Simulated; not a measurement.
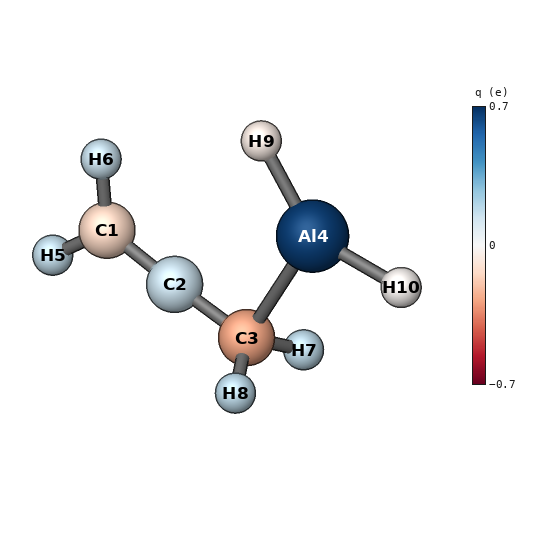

Atoms are coloured by their Mulliken charges. Charge +1, singlet. The geometry was computed by an optimisation with PBE-D4/def2-SVP. No frequency run is at hand to confirm it as a minimum. Method: RKS PBE-D4/def2-SVP.

**Which atom carries the highest charge (most positive or least negative)?**

Al4 (0.66 e).

**And the lowest?**

C3 (−0.27 e).

List the Mulliken charges.

```json
{"atom": "C1", "value (e)": "−0.14"}
{"atom": "C2", "value (e)": "0.15"}
{"atom": "C3", "value (e)": "−0.27"}
{"atom": "Al4", "value (e)": "0.66"}
{"atom": "H5", "value (e)": "0.17"}
{"atom": "H6", "value (e)": "0.16"}
{"atom": "H7", "value (e)": "0.18"}
{"atom": "H8", "value (e)": "0.18"}
{"atom": "H9", "value (e)": "−0.05"}
{"atom": "H10", "value (e)": "−0.02"}
```

Mulliken values depend strongly on the basis set and can even reverse the polarity of a bond.

Run time: the run behind this (10 atoms in its input) took 16 s on 2 threads of Arm Neoverse V2. Command: `dft run in.yaml --threads 2 --pin off --events-out ev --progress --plain --max-ram 4352MiB`. The host was shared, so the time is rough. The program was a development build.
